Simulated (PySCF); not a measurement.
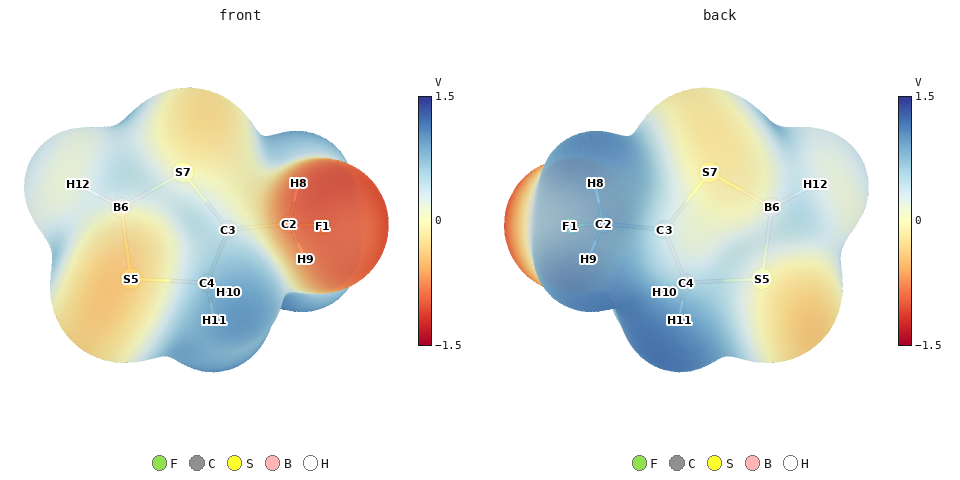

*C₃H₅BFS₂ (SMILES FC[C]1CSBS1) (doublet). The electrostatic potential painted on the density surface at 0.002 e/bohr³, seen from the front and from behind; the colour scale runs from red (negative) to blue (positive).*

Geometry: GFN2-xTB.

The calculation used UKS B3LYP, pcH-1 on B C F H S, non-relativistic, mean-field spin-orbit, GIAO (PySCF 2.14.0, density-fitted response routines).

```csv
atom,x (Å),y (Å),z (Å)
F,2.1259,-0.8266,1.1863
C,1.8143,-0.1557,0.0025
C,0.3715,0.1504,-0.0824
C,-0.6186,-0.9542,-0.1223
S,-2.3349,-0.3220,-0.1591
B,-1.9422,1.3908,0.0184
S,-0.1987,1.7626,0.1089
H,2.4131,0.7576,-0.0005
H,2.1410,-0.8351,-0.7963
H,-0.5361,-1.6036,0.7589
H,-0.4829,-1.5868,-1.0070
H,-2.7511,2.2218,0.0666
```

**Where is the surface potential most negative and most positive?**

The most negative region (about −1.0 V) lies over F1, the most positive (about +1.2 V) over H11.

The PySCF run behind this (12 atoms in its input) took 33 s of wall time on one thread of AMD EPYC 9R45, with a peak memory of 0.94 GiB. The host was shared with other jobs, which can slow a run.
